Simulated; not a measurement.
C₂HNaS

```yaml
atoms:
  - { symbol: C, position_ang: [-2.5113, 2.1837, 1.1738] }
  - { symbol: C, position_ang: [-1.5061, 1.6428, 0.6706] }
  - { symbol: Na, position_ang: [-1.1860, 4.0878, 1.6325] }
  - { symbol: S, position_ang: [-3.6624, 3.1407, 1.8948] }
  - { symbol: H, position_ang: [-0.8996, 0.8960, 0.1866] }
```

Geometry: r2SCAN-D4/def2-SVP.

Level of theory: isolated molecule in a Gaussian basis; Kohn-Sham density functional theory, functional PBE0.

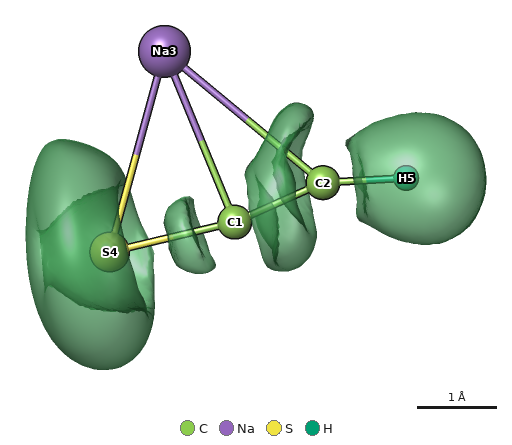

Figure 1. Isosurface of the electron localisation function at 0.8 (green), seen across its widest extent. Only the valence region is drawn (cores and ρ < 0.01 e/Å³ removed).

Where are the electrons localised?

The ELF exceeds this value in one region between bonded C–C atoms (shared pairs), one region between bonded C–S atoms (shared pairs), one region around a hydrogen nucleus and one region wrapped around S (its valence shell). Profiles from the grid: C–C (1.25 Å): the ELF peaks at about 0.85 between the atoms; a short, multiple covalent bond. C–S (1.66 Å): the ELF peaks at about 0.90 between the atoms, as expected for localised, covalent bonding.

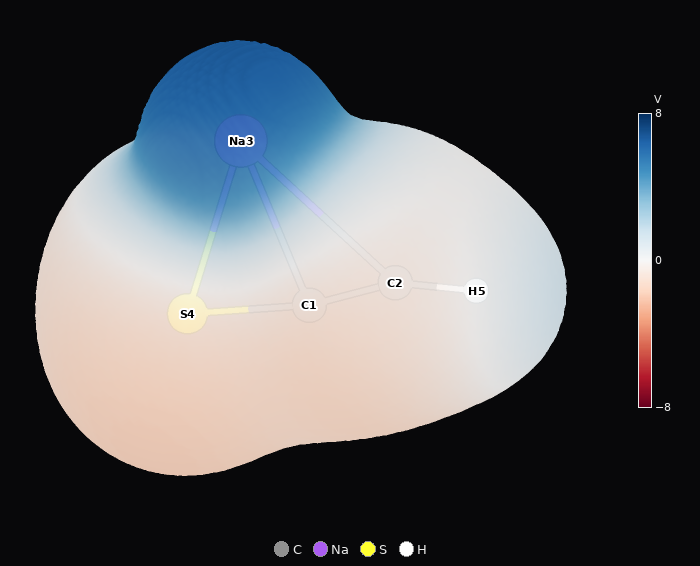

Figure 2. The electrostatic potential painted on the density surface at 0.002 e/bohr³, seen at a tilt; the colour scale runs from red (negative) to blue (positive).

Where is the surface potential most negative and most positive?

The most negative region (about −1.7 V) lies over S4, the most positive (about +6.6 V) over Na3.

What dipole moment does the calculation give?

Its dipole moment is 7.73 D.

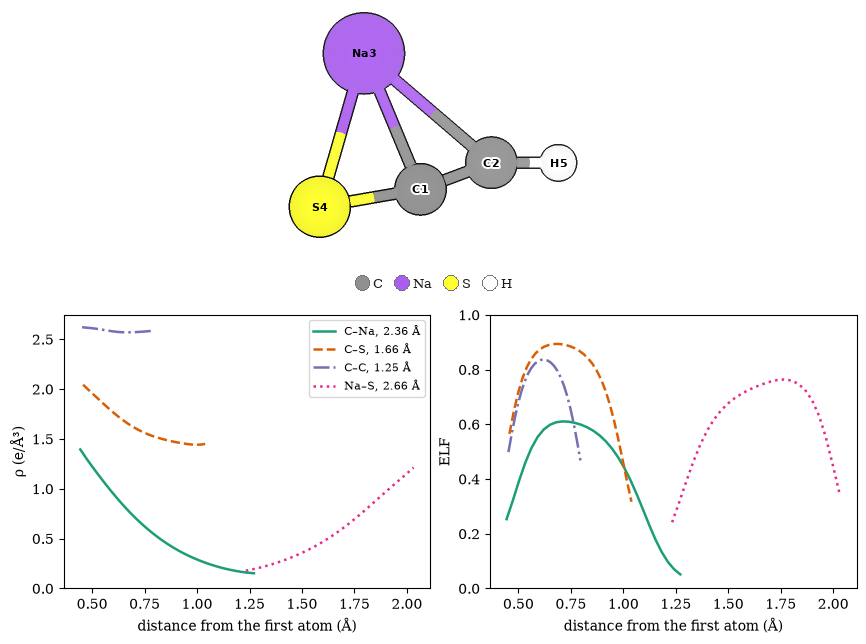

Figure 3. Total electron density and ELF along straight lines between neighbouring atoms. The curves leave out the atomic cores. The structure is drawn too.

Compare the contacts.

C–Na (2.36 Å): ρ at the midpoint is about 0.18 e/Å³; the ELF peaks at about 0.60 in the valence shell of C, 0.7 Å from its nucleus, and is about 0.15 at the midpoint.
C–S (1.66 Å): the density is about 1.5 e/Å³ at the midpoint; the ELF peaks at about 0.90 between the atoms; localised, covalent bonding.
C–C (1.25 Å): ρ is about 2.6 e/Å³ halfway; the ELF peaks at about 0.85 between the atoms: a multiple bond.
Na–S (2.66 Å): ρ is about 0.23 e/Å³ halfway; the ELF peaks at about 0.75 in the valence shell of S, 0.9 Å from its nucleus, and falls to about 0.05 next to Na; a largely ionic contact.

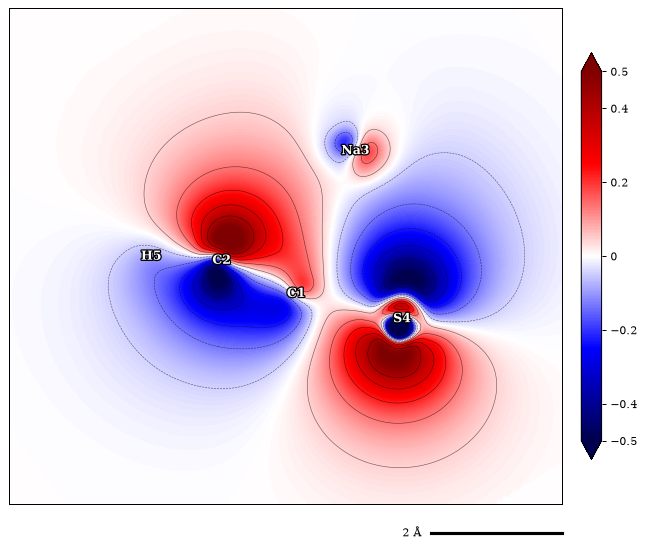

Figure 4. The HOMO−1 on the molecular plane (values in Å⁻³ᐟ²; the overall sign is arbitrary).

Where does this orbital lie, and at what energy?

Its weight (Hirshfeld) is mainly on S4 (about 55 %), C2 (about 25 %) and C1 (about 10 %); it is symmetric in the molecular plane (an in-plane orbital: σ, lone-pair or in-plane π type). Its energy is −5.76 eV.

Run time: the run behind this (5 atoms in its input) took 7.2 s on one thread of Arm Neoverse V1. Command: `dft run input.yaml --threads 1 --pin off --max-ram 2610MiB --events-out events.jsonl --progress --plain --runs-dir runs`. The host was shared with other jobs. The program was a development build.
